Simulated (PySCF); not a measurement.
# Run report: NaCl, core-level calculation

The run: core-level calculation of NaCl. Method and program: delta-SCF UKS SCAN, aug-pcX-2 on the ionised atom, aug-pcseg-1 elsewhere, spin-free X2C (PySCF 2.14.0).

Figures and captions count atoms from 1; the log counts them from 0 in places.

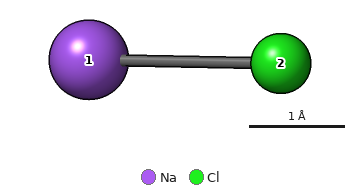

*The input geometry (ball-and-stick view, seen at a tilt; atoms are numbered from 1 in the order of the input). Sticks mark near contacts.*

Bond lengths as drawn: Cl–Na 2.36 Å.

### Results in brief

```csv
quantity,value
outcome,converged
hardware,"1 CPU thread, shared host"
wall time,3.8 s
peak memory,0.42 GiB
```

### The input
```
{"job": {"kind": "xps", "holes": 4, "basis": "aug-pcX-2", "basis_other": "aug-pcseg-1"}, "charge": 0, "multiplicity": 1, "parts": [{"atoms": "0-0", "charge": 1, "multiplicity": 1}, {"atoms": "1-1", "charge": -1, "multiplicity": 1}]}
Na    -0.057609    -0.127225     0.118742
Cl    -1.347958    -1.502869     1.540470
```

The first line tells a small driver script what to run in PySCF; the rest is the geometry in Å.

Run as:
```bash
OMP_NUM_THREADS=1 python <driver script> task.json out
```

### The program's output
```
ground state, core basis on atom 0 (Na), 81 functions
  cycle   1  E = -624.01455949  |g| = 3.72e-01
  cycle   2  E = -623.92253032  |g| = 6.33e-01
  cycle   3  E = -624.06746521  |g| = 2.95e-02
  cycle   4  E = -624.06774112  |g| = 1.88e-02
  cycle   5  E = -624.06785090  |g| = 2.08e-03
  cycle   6  E = -624.06785137  |g| = 5.64e-04
  cycle   7  E = -624.06785164  |g| = 6.36e-05
  E(ground) = -624.07055241 Eh
hole in Na 1s of atom 0
  cycle   1  E = -583.46003426  |g| = 3.29e+00
  cycle   2  E = -583.75616289  |g| = 1.85e+00
  cycle   3  E = -584.20258717  |g| = 4.74e-01
  cycle   4  E = -584.23198428  |g| = 4.20e-01
  cycle   5  E = -584.36146499  |g| = 4.26e-02
  cycle   6  E = -584.36335183  |g| = 1.74e-02
  cycle   7  E = -584.36354922  |g| = 5.43e-03
  cycle   8  E = -584.36357213  |g| = 6.22e-04
  cycle   9  E = -584.36357317  |g| = 2.95e-04
  E(ion) = -584.37273014 Eh   <S^2> = 0.7541   hole on atom = 1.000   binding energy = 1080.233 eV
ground state, core basis on atom 1 (Cl), 90 functions
  cycle   1  E = -624.25147852  |g| = 4.88e-01
  cycle   2  E = -624.25164644  |g| = 5.08e-02
  cycle   3  E = -624.25159110  |g| = 3.99e-02
  cycle   4  E = -624.25175887  |g| = 1.03e-02
  cycle   5  E = -624.25178032  |g| = 1.44e-03
  cycle   6  E = -624.25178103  |g| = 1.88e-04
  E(ground) = -624.23020503 Eh
hole in Cl 2p of atom 1
  cycle   1  E = -616.31080029  |g| = 1.71e+00
  cycle   2  E = -616.53588993  |g| = 1.10e+00
  cycle   3  E = -616.77290119  |g| = 6.72e-02
  cycle   4  E = -616.77343485  |g| = 2.17e-02
  cycle   5  E = -616.77352710  |g| = 1.46e-02
  cycle   6  E = -616.77361141  |g| = 1.15e-03
  cycle   7  E = -616.77361317  |g| = 2.23e-04
  E(ion) = -616.76239235 Eh   <S^2> = 0.7516   hole on atom = 1.001   binding energy = 203.210 eV
  2p3/2 = 202.639 eV   2p1/2 = 204.292 eV

== part 1 alone, relaxed ==
ground state, core basis on atom 0 (Na), 54 functions
  cycle   1  E = -162.29751148  |g| = 9.00e-02
  cycle   2  E = -162.29809537  |g| = 8.23e-02
  cycle   3  E = -162.29860151  |g| = 2.78e-03
  cycle   4  E = -162.29860236  |g| = 4.36e-04
  E(ground) = -162.29592462 Eh
hole in Na 1s of atom 0
  cycle   1  E = -121.43171682  |g| = 3.28e+00
  cycle   2  E = -121.98993043  |g| = 1.68e+00
  cycle   3  E = -122.29007501  |g| = 1.40e-01
  cycle   4  E = -122.29183329  |g| = 1.09e-02
  cycle   5  E = -122.29184419  |g| = 1.24e-03
  cycle   6  E = -122.29184471  |g| = 1.54e-04
  E(ion) = -122.29715924 Eh   <S^2> = 0.7529   hole on atom = 1.000   binding energy = 1088.422 eV

== part 2 alone, relaxed ==
ground state, core basis on atom 0 (Cl), 76 functions
  cycle   1  E = -461.68982806  |g| = 4.81e-01
  cycle   2  E = -461.52623619  |g| = 9.56e-01
  cycle   3  E = -461.76470406  |g| = 2.90e-02
  cycle   4  E = -461.76481534  |g| = 1.41e-02
  cycle   5  E = -461.76486859  |g| = 2.45e-03
  cycle   6  E = -461.76486747  |g| = 6.18e-04
  cycle   7  E = -461.76486833  |g| = 6.78e-05
  E(ground) = -461.74963081 Eh
hole in Cl 2p of atom 0
  cycle   1  E = -454.02494941  |g| = 1.72e+00
  cycle   2  E = -454.24948232  |g| = 1.13e+00
  cycle   3  E = -454.49885669  |g| = 6.35e-02
  cycle   4  E = -454.49925968  |g| = 7.67e-03
  cycle   5  E = -454.49927237  |g| = 2.25e-03
  cycle   6  E = -454.49927483  |g| = 3.04e-04
  E(ion) = -454.49333488 Eh   <S^2> = 0.7517   hole on atom = 1.001   binding energy = 197.454 eV
  2p3/2 = 196.903 eV   2p1/2 = 198.556 eV
```

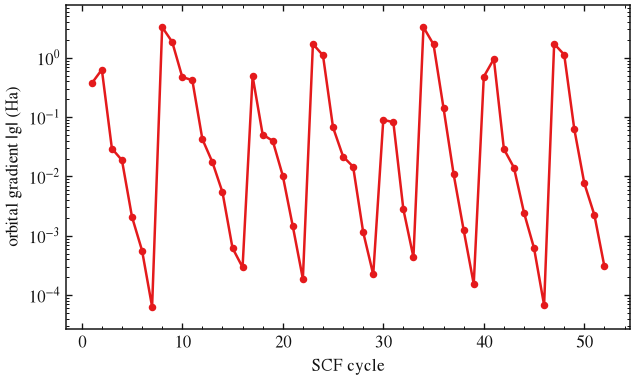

*Convergence of the self-consistent field: orbital gradient |g| against the SCF cycle.*

All cycles printed in the log are drawn one after another.

Hardware: one thread of Arm Neoverse V2. The machine was shared with other jobs.
